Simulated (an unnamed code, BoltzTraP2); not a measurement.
**Strain and the band edges of KCaI3 (invented, perovskite type)**

Wanted: volume and shear deformation potentials of KCaI3 (invented, perovskite type), with elastic constants from the same runs. The cell was relaxed beforehand at this level; its volume lies 15.3 % under that of the starting entry.

Method: DFT PBEsol, scalar-relativistic, plane waves, PAW, in the unnamed code.

## 1. Starting point

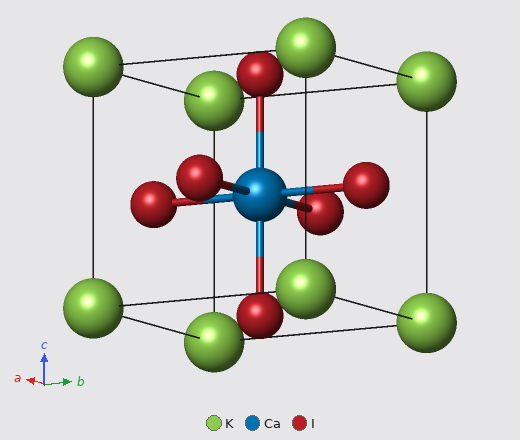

The cell as given, from a free direction (potassium green, calcium blue, iodine red). Some periodic images of atoms are drawn too.

## 2. Tighter thresholds

The runs that follow take small differences, which need a base closer to rest than an ordinary relaxation gives.

Input file input.yaml:

```yaml
crystal:
  lattice:
    - [6.0542562069, 0.0, 0.0]
    - [0.0, 6.0542562069, 0.0]
    - [0.0, 0.0, 6.0542562069]
  atoms:
    - { symbol: K, position: [0.0, 0.0, 0.0] }
    - { symbol: Ca, position: [0.5, 0.5, 0.5] }
    - { symbol: I, position: [0.5, 0.5, 0.0] }
    - { symbol: I, position: [0.5, 0.0, 0.5] }
    - { symbol: I, position: [0.0, 0.5, 0.5] }
kpoints:
  mp_grid: { grid: [4, 4, 4] }
hamiltonian:
  xc: pbesol
scf:
  occupations: { method: fixed }
output:
  forces: true
  stress: true
  eigenvalues: true
relax:
  adjacent_minimum: "off"
  f_tol: 0.001
  max_steps: 60
  cell: { stress_tol: 0.01 }
```

Started as:

```
> dft run input.yaml --threads 4 --pin off --max-ram 9216MiB --backend cpu --events-out ev --progress --plain --runs-dir out
```

Numbers of over 12 decimals in the logs are rounded to 6 here.

What it wrote:

```text
Engine: dft, x86_64-unknown-linux-gnu
Pseudopotentials: kind: paw
Pseudopotential: K, paw, valence charge 9, recommended cutoff 420 eV (normal), K.paw
Pseudopotential: Ca, paw, valence charge 10, recommended cutoff 420 eV (normal), Ca.paw
Pseudopotential: I, paw, valence charge 17, recommended cutoff 420 eV (normal), I.paw
Functional definition: PBEsol
  exchange = pbesol_x
[...]
cell:  # Å, volume = 221.9128 Å³
    - [6.0542562069, 0.0, 0.0]
    - [0.0, 6.0542562069, 0.0]
    - [0.0, 0.0, 6.0542562069]
  atoms:
    - { symbol: K, position: [0.0, 0.0, 0.0] }
    - { symbol: Ca, position: [0.5, 0.5, 0.5] }
    - { symbol: I, position: [0.5, 0.5, 0.0] }
    - { symbol: I, position: [0.5, 0.0, 0.5] }
    - { symbol: I, position: [0.0, 0.5, 0.5] }
[key lines of the parts left out:]
SCF converged after 6 iterations
Free energy (F): -25614.033345 eV
Fermi energy:    3.194480 eV
P = ⅓ Tr σ = -0.0040 GPa (-0.040 kbar)
```

Wall time 1.4 s (4 threads of AMD EPYC 9R45, shared host); peak memory 0.68 GiB.

Little changed from the start: no atom moved by 0.005 Å and no cell edge by 0.1 %.

Numbers from this step:

```
free energy                         : -25614.0333 eV
pressure                            : -0.004034 GPa
energy per atom                     : -5122.8067 eV
volume per atom                     : 44.38 Å³
VBM k                               : -0.5, -0.5, -0.5
CBM k                               : 0, 0, 0
gap on the ground-state mesh        : 3.209 eV
direct gap on the ground-state mesh : 3.545 eV
```

## 3. Effective masses

Central differences along 13 directions give the curvature at each extremum. Two step lengths are used, which the caption names.

input.yaml, the sections that differ from step 2:

```yaml
scf:
  occupations: { method: gaussian, width: 0.01 }
  n_extra_bands: 11
output:
  eigenvalues: true
  eigenstates:
    kpoints:
      - [0.0, 0.0, 0.0]
      - [0.007708518, 0.0, 0.0]
      - [0.0, 0.007708518, 0.0]
      - [0.0, 0.0, 0.007708518]
      - [0.005450746, 0.005450746, 0.0]
      - [0.005450746, -0.005450746, 0.0]
      - [0.005450746, 0.0, 0.005450746]
      - [0.005450746, 0.0, -0.005450746]
      [... 204 more points cut here ...]
checkpoint:
  read: start.run
  write: ck
  compress: false
  write_wavefunctions: false
  write_every: 100000
# crystal, kpoints, hamiltonian: as in step 2
# relax: removed
```

What it wrote:

```text
Warning: checkpoint.read: basis.xc_grid differs: saved 2, current 1 (points along each axis for each point of the dense box; where the key is left out runs that use forces, runs that use the stress, dielectric runs by a finite field, finite-displacement phonons, runs of phonons.displacement_patterns under a GGA or a meta-GGA, phonons by method: dfpt, dielectric runs by the response, runs on support functions, runs on [...]
[...]
--- Band table (eV; the first three rows and the last of 10) ---
  k-point 0: bands = [... 31 lower, 2.4996, 2.8583, 2.8583, 2.8583, 6.4037, 6.8188, 6.8188, 6.8188, ... 7 higher]
  k-point 1: bands = [... 31 lower, 2.3186, 2.4050, 2.7614, 2.7614, 6.8748, 6.9852, 7.3598, 7.3598, ... 7 higher]
  k-point 2: bands = [... 31 lower, 2.0565, 2.3168, 2.7223, 2.7223, 6.9359, 7.8916, 8.0158, 8.0158, ... 7 higher]
  k-point 9: bands = [... 31 lower, 1.7429, 3.1945, 3.1945, 3.1945, 7.0014, 8.4814, 8.4814, 8.4814, ... 7 higher]
[key lines of the parts left out:]
SCF converged after 3 iterations
Free energy (F): -25614.033334 eV
Fermi energy:    4.799116 eV
```

Wall time 6.5 s (4 threads); peak memory 1.3 GiB.

Numbers from this step:

- gap: 3.209 eV
- least direct gap at the extrema: 3.545 eV

Principal masses from central differences at 0.008 and 0.03 1/Å; none where several bands meet, where no mass tensor could be fitted or where the gap at the point is too small for a parabola. Band extrema:

| band | point | k1 | k2 | k3 | valleys in the zone | degeneracy | E - E_VBM (eV) | direct gap there (eV) | m1 (m_e) | m2 (m_e) | m3 (m_e) | DOS mass of one valley (m_e) | conductivity mass (m_e) | non-parabolicity (1/eV) |
| --- | --- | --- | --- | --- | --- | --- | --- | --- | --- | --- | --- | --- | --- | --- |
| conduction | Γ | 0 | 0 | 0 | 1 | 1 | 3.209 | 3.545 | 0.364 | 0.364 | 0.364 | 0.364 | 0.364 | - |
| conduction | R | -0.5 | -0.5 | -0.5 | 1 | 1 | 3.807 | 3.807 | 0.549 | 0.549 | 0.549 | 0.549 | 0.549 | - |
| valence | R | -0.5 | -0.5 | -0.5 | 1 | 3 | 0 | 3.807 | - | - | - | - | - | - |
| valence | Γ | 0 | 0 | 0 | 1 | 3 | -0.3362 | 3.545 | - | - | - | - | - | - |

The refined gap is 3.209 eV, within a few meV of the value on the ground-state mesh. The valence top is threefold here, which spin–orbit coupling would split.

## 4. Strained cell: uniform, +0.5 %

Uniform scaling of the cell gives the volume potentials and the stiffness against it.

The cell differs from the one that the last finished run ended in (a 6.054 → 6.085 Å, b 6.054 → 6.085 Å, c 6.054 → 6.085 Å).

Input file input.yaml:

```yaml
crystal:
  lattice:
    - [6.0845274879, 0.0, 0.0]
    - [0.0, 6.0845274879, 0.0]
    - [0.0, 0.0, 6.0845274879]
  atoms:
    - { symbol: K, position: [0.0, 0.0, 0.0] }
    - { symbol: Ca, position: [0.5, 0.5, 0.5] }
    - { symbol: I, position: [0.5, 0.5, 0.0] }
    - { symbol: I, position: [0.5, 0.0, 0.5] }
    - { symbol: I, position: [0.0, 0.5, 0.5] }
kpoints:
  mp_grid: { grid: [4, 4, 4] }
hamiltonian:
  xc: pbesol
scf:
  occupations: { method: gaussian, width: 0.01 }
  n_extra_bands: 9
output:
  forces: true
  stress: true
  eigenvalues: true
  eigenstates: { kpoints: [[0.0, 0.0, 0.0], [0.5, 0.5, 0.5], [0.5, 0.5, 0.5]] }
  write_potential: true
  volumetric_format: npy
```

What it wrote:

```text
[...]
Crystal: 5 atoms, lattice volume = 225.258 Å³
Basis set: ecut = 420 eV, 4385 PW (Γ), exchange–correlation on 90×90×90 points (8 copies of the dense FFT grid, shifted against one another)
Bands: 44, of which v1, the nominal top of the filled ones, is band 35 counted from 1 (34 counted from 0)
Symmetry: 48 space group operations
[...]
k-points: 10 of 64
[...]
k-point 0: bands = [... 31 lower, 2.3839, 2.7251, 2.7251, 2.7251, 6.2660, 6.7009, 6.7009, 6.7009, ... 5 higher]
  k-point 1: bands = [... 31 lower, 2.2084, 2.2932, 2.6321, 2.6321, 6.7550, 6.8417, 7.2253, 7.2253, ... 5 higher]
  k-point 2: bands = [... 31 lower, 1.9542, 2.2084, 2.5951, 2.5951, 6.8138, 7.7038, 7.8593, 7.8593, ... 5 higher]
  k-point 9: bands = [... 31 lower, 1.6329, 3.0596, 3.0596, 3.0596, 6.8821, 8.3351, 8.3351, 8.3351, ... 5 higher]
[key lines of the parts left out:]
SCF converged after 7 iterations
Free energy (F): -25614.030668 eV
Fermi energy:    4.662810 eV
P = ⅓ Tr σ = -0.2500 GPa (-2.500 kbar)
```

It took 0.94 s on 4 threads; peak memory 0.67 GiB; 3.2 s of CPU time.

From the run's Fermi level; bands 1 to 35 are filled. Levels at the listed points:

| k1 | k2 | k3 | band 33 (eV) | band 34 (eV) | band 35 (eV) | band 36 (eV) | band 37 (eV) | band 38 (eV) |
| --- | --- | --- | --- | --- | --- | --- | --- | --- |
| 0 | 0 | 0 | -1.938 | -1.938 | -1.938 | 1.603 | 2.038 | 2.038 |
| 0.5 | 0.5 | 0.5 | -1.603 | -1.603 | -1.603 | 2.219 | 3.672 | 3.672 |
| 0.5 | 0.5 | 0.5 | -1.603 | -1.603 | -1.603 | 2.219 | 3.672 | 3.672 |

The pressure is -0.25 GPa.

The run ends at a pressure of -0.25 GPa.

## 5. Strained cell: uniform, -0.5 %

The opposite sign, so that central differences cancel the even orders.

The cell differs from the one that the last finished run ended in (a 6.085 → 6.024 Å, b 6.085 → 6.024 Å, c 6.085 → 6.024 Å).

input.yaml, as its differences from that of step 4:

```diff
@@ -2,5 +2,5 @@
   lattice:
-    - [6.0845274879, 0.0, 0.0]
-    - [0.0, 6.0845274879, 0.0]
-    - [0.0, 0.0, 6.0845274879]
+    - [6.0239849259, 0.0, 0.0]
+    - [0.0, 6.0239849259, 0.0]
+    - [0.0, 0.0, 6.0239849259]
   atoms:
```

What it wrote:

```text
[...]
Crystal: 5 atoms, lattice volume = 218.601 Å³
Basis set: ecut = 420 eV, 4337 PW (Γ), exchange–correlation on 90×90×90 points (8 copies of the dense FFT grid, shifted against one another)
Bands: 44, of which v1, the nominal top of the filled ones, is band 35 counted from 1 (34 counted from 0)
Symmetry: 48 space group operations
[...]
k-points: 10 of 64
[...]
k-point 0: bands = [... 31 lower, 2.6179, 2.9948, 2.9948, 2.9948, 6.5432, 6.9384, 6.9384, 6.9384, ... 5 higher]
  k-point 1: bands = [... 31 lower, 2.4312, 2.5192, 2.8938, 2.8938, 6.9964, 7.1308, 7.4965, 7.4965, ... 5 higher]
  k-point 2: bands = [... 31 lower, 2.1609, 2.4273, 2.8526, 2.8526, 7.0598, 8.0830, 8.1750, 8.1750, ... 5 higher]
  k-point 9: bands = [... 31 lower, 1.8555, 3.3326, 3.3326, 3.3326, 7.1228, 8.6304, 8.6304, 8.6304, ... 5 higher]
[key lines of the parts left out:]
SCF converged after 8 iterations
Free energy (F): -25614.030713 eV
Fermi energy:    4.937905 eV
P = ⅓ Tr σ = 0.2608 GPa (2.608 kbar)
```

The job ended after 0.99 s (4 threads; peak memory 0.66 GiB; 3.4 s of CPU time).

From the run's Fermi level; bands 1 to 35 are filled. Levels at the listed points:

| k1 | k2 | k3 | band 33 (eV) | band 34 (eV) | band 35 (eV) | band 36 (eV) | band 37 (eV) | band 38 (eV) |
| --- | --- | --- | --- | --- | --- | --- | --- | --- |
| 0 | 0 | 0 | -1.943 | -1.943 | -1.943 | 1.605 | 2.001 | 2.001 |
| 0.5 | 0.5 | 0.5 | -1.605 | -1.605 | -1.605 | 2.185 | 3.692 | 3.692 |
| 0.5 | 0.5 | 0.5 | -1.605 | -1.605 | -1.605 | 2.185 | 3.692 | 3.692 |

The pressure is 0.26 GPa.

The run ends at a pressure of 0.26 GPa.

## 6. Strained cell: along z, +0.5 %

A stretch along z lowers the symmetry: it can split degenerate edges and shift valleys on the z axis against those on x and y.

The cell differs from the one that the last finished run ended in (a 6.024 → 6.054 Å, b 6.024 → 6.054 Å, c 6.024 → 6.085 Å).

input.yaml, as its differences from that of step 5:

```diff
@@ -2,5 +2,5 @@
   lattice:
-    - [6.0239849259, 0.0, 0.0]
-    - [0.0, 6.0239849259, 0.0]
-    - [0.0, 0.0, 6.0239849259]
+    - [6.0542562069, 0.0, 0.0]
+    - [0.0, 6.0542562069, 0.0]
+    - [0.0, 0.0, 6.0845274879]
   atoms:
```

What it wrote:

```text
[...]
Crystal: 5 atoms, lattice volume = 223.022 Å³
Basis set: ecut = 420 eV, 4385 PW (Γ), exchange–correlation on 90×90×90 points (8 copies of the dense FFT grid, shifted against one another)
Bands: 44, of which v1, the nominal top of the filled ones, is band 35 counted from 1 (34 counted from 0)
Symmetry: 16 space group operations
[...]
k-points: 18 of 64
[...]
k-point 0: bands = [... 31 lower, 2.4621, 2.8136, 2.8136, 2.8137, 6.3575, 6.7772, 6.7805, 6.7805, ... 5 higher]
  k-point 1: bands = [... 31 lower, 2.2851, 2.3671, 2.7215, 2.7215, 6.8311, 6.9355, 7.3081, 7.3081, ... 5 higher]
  k-point 2: bands = [... 31 lower, 2.0320, 2.2821, 2.6839, 2.6839, 6.8896, 7.8453, 7.9463, 7.9463, ... 5 higher]
  k-point 17: bands = [... 31 lower, 1.7123, 3.1454, 3.1454, 3.1567, 6.9615, 8.4262, 8.4353, 8.4353, ... 5 higher]
[key lines of the parts left out:]
SCF converged after 7 iterations
Free energy (F): -25614.032671 eV
Fermi energy:    4.757098 eV
P = ⅓ Tr σ = -0.0870 GPa (-0.870 kbar)
```

Run time: 1.4 s. Hardware: 4 threads; peak memory 0.7 GiB; 4.9 s of CPU time.

From the run's Fermi level; bands 1 to 35 are filled. Levels at the listed points:

| k1 | k2 | k3 | band 33 (eV) | band 34 (eV) | band 35 (eV) | band 36 (eV) | band 37 (eV) | band 38 (eV) |
| --- | --- | --- | --- | --- | --- | --- | --- | --- |
| 0 | 0 | 0 | -1.944 | -1.944 | -1.943 | 1.6 | 2.02 | 2.023 |
| 0.5 | 0.5 | 0.5 | -1.612 | -1.612 | -1.6 | 2.204 | 3.669 | 3.678 |
| 0.5 | 0.5 | 0.5 | -1.612 | -1.612 | -1.6 | 2.204 | 3.669 | 3.678 |

At this level the gap is 3.20 eV on the k-mesh of the self-consistent run, which can miss the band edges.

## 7. Strained cell: along z, -0.5 %

The opposite sign, so that central differences cancel the even orders.

The cell differs from the one that the last finished run ended in (c 6.085 → 6.024 Å).

input.yaml, as its differences from that of step 6:

```diff
@@ -4,3 +4,3 @@
     - [0.0, 6.0542562069, 0.0]
-    - [0.0, 0.0, 6.0845274879]
+    - [0.0, 0.0, 6.0239849259]
   atoms:
```

What it wrote:

```text
[...]
Crystal: 5 atoms, lattice volume = 220.803 Å³
Basis set: ecut = 420 eV, 4361 PW (Γ), exchange–correlation on 90×90×90 points (8 copies of the dense FFT grid, shifted against one another)
Bands: 44, of which v1, the nominal top of the filled ones, is band 35 counted from 1 (34 counted from 0)
Symmetry: 16 space group operations
[...]
k-points: 18 of 64
[...]
k-point 0: bands = [... 31 lower, 2.5416, 2.9034, 2.9035, 2.9035, 6.4499, 6.8576, 6.8576, 6.8608, ... 5 higher]
  k-point 1: bands = [... 31 lower, 2.3525, 2.4432, 2.8017, 2.8017, 6.9190, 7.0350, 7.4124, 7.4124, ... 5 higher]
  k-point 2: bands = [... 31 lower, 2.0810, 2.3515, 2.7611, 2.7611, 6.9828, 7.9383, 8.0866, 8.0866, ... 5 higher]
  k-point 17: bands = [... 31 lower, 1.7865, 3.2326, 3.2439, 3.2439, 7.0417, 8.5279, 8.5279, 8.5365, ... 5 higher]
[key lines of the parts left out:]
SCF converged after 7 iterations
Free energy (F): -25614.032686 eV
Fermi energy:    4.846901 eV
P = ⅓ Tr σ = 0.0832 GPa (0.832 kbar)
```

Wall time 1.3 s (4 threads); peak memory 0.7 GiB; 4.7 s of CPU time.

From the run's Fermi level; bands 1 to 35 are filled. Levels at the listed points:

| k1 | k2 | k3 | band 33 (eV) | band 34 (eV) | band 35 (eV) | band 36 (eV) | band 37 (eV) | band 38 (eV) |
| --- | --- | --- | --- | --- | --- | --- | --- | --- |
| 0 | 0 | 0 | -1.944 | -1.943 | -1.943 | 1.603 | 2.011 | 2.011 |
| 0.5 | 0.5 | 0.5 | -1.614 | -1.603 | -1.603 | 2.195 | 3.681 | 3.681 |
| 0.5 | 0.5 | 0.5 | -1.614 | -1.603 | -1.603 | 2.195 | 3.681 | 3.681 |

The run ends at a pressure of 0.08 GPa.

## 8. Strained cell: shear along [111], +0.5 %

A shear along [111] gives the trigonal potential and C44.

The cell differs from the one that the last finished run ended in (c 6.024 → 6.054 Å, α 90.0 → 89.4°, β 90.0 → 89.4°, γ 90.0 → 89.4°).

input.yaml, as its differences from that of step 7:

```diff
@@ -2,5 +2,5 @@
   lattice:
-    - [6.0542562069, 0.0, 0.0]
-    - [0.0, 6.0542562069, 0.0]
-    - [0.0, 0.0, 6.0239849259]
+    - [6.0542562069, 0.030271281, 0.030271281]
+    - [0.030271281, 6.0542562069, 0.030271281]
+    - [0.030271281, 0.030271281, 6.0542562069]
   atoms:
```

What it wrote:

```text
[...]
Crystal: 5 atoms, lattice volume = 221.896 Å³
Basis set: ecut = 420 eV, 4367 PW (Γ), exchange–correlation on 90×90×90 points (8 copies of the dense FFT grid, shifted against one another)
Bands: 44, of which v1, the nominal top of the filled ones, is band 35 counted from 1 (34 counted from 0)
Symmetry: 12 space group operations
[...]
k-points: 13 of 64
[...]
k-point 0: bands = [... 31 lower, 2.5307, 2.8248, 2.8789, 2.8789, 6.4012, 6.8172, 6.8172, 6.8264, ... 5 higher]
  k-point 1: bands = [... 31 lower, 2.3275, 2.4098, 2.7334, 2.7924, 6.8706, 6.9883, 7.3590, 7.3635, ... 5 higher]
  k-point 2: bands = [... 31 lower, 2.0629, 2.3174, 2.6892, 2.7573, 6.9356, 7.8898, 8.0156, 8.0176, ... 5 higher]
  k-point 12: bands = [... 31 lower, 1.7435, 3.1908, 3.1989, 3.1989, 7.0023, 8.4585, 8.4585, 8.5306, ... 5 higher]
[key lines of the parts left out:]
SCF converged after 8 iterations
Free energy (F): -25614.032357 eV
Fermi energy:    4.800067 eV
P = ⅓ Tr σ = -0.0026 GPa (-0.026 kbar)
```

Run time: 1.1 s. Hardware: 4 threads; peak memory 0.68 GiB; 3.9 s of CPU time.

(Part 1 of 2 ends here.)

[Launcher and loader lines and one remark on files are left out of these logs.]

[Logs are printed without paths, hosts, clocks, repeated set-up lines and the standing remarks that a program may print on its own settings, such as how far it seeks lower states.]

[Hosts, paths, dates, database ids (printed as entryN), source tags and the programs' standing remarks are cut or masked in the printed files.]
